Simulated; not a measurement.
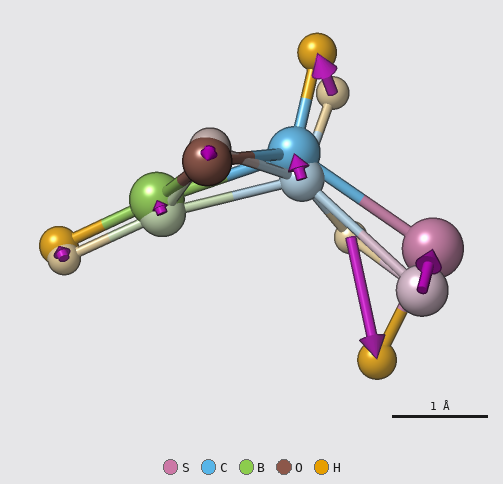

This is a relaxation of CH$_{3}$BOS. The starting structure is drawn faded, the final one solid; purple arrows show the displacements, at their true length. The two geometries are superimposed by the best rigid fit.

The picture is a ball-and-stick view, seen face on.



Computed with RKS PBE-D4/def2-SVP. Settings: force threshold 0.03 eV/Å; at most 250 steps.

Atoms of which element are displaced furthest, and by how much?

Hydrogen: up to 1.34 Å, against 0.61 Å for sulfur.

What happened in the run?

An H atom moves most after the best rigid fit: 1.34 Å. Largest moves by element: H 1.34 Å, S 0.61 Å, C 0.29 Å, O 0.17 Å, B 0.16 Å. Among the contacts that change: C–H 1.060 → 2.383 Å, C–O 1.512 → 1.565 Å, H–S 1.390 → 1.364 Å, B–H 1.183 → 1.205 Å. Bonds break, among them: C–H (1.06 → 2.38 Å). Among the angles between lasting bonds that change: C–S–H 37.1° → 97.9°, S–C–B 121.9° → 126.5°, S–C–H 115.4° → 111.0°. Among other motions, torsion angles change about C–S by about 75°. Over 14 geometry steps the energy falls by 294.3 kJ/mol. The largest force component goes from 5 to 0.012 eV/Å. The run took 14 s on 2 threads of Intel Xeon 6975P-C, on a shared host.
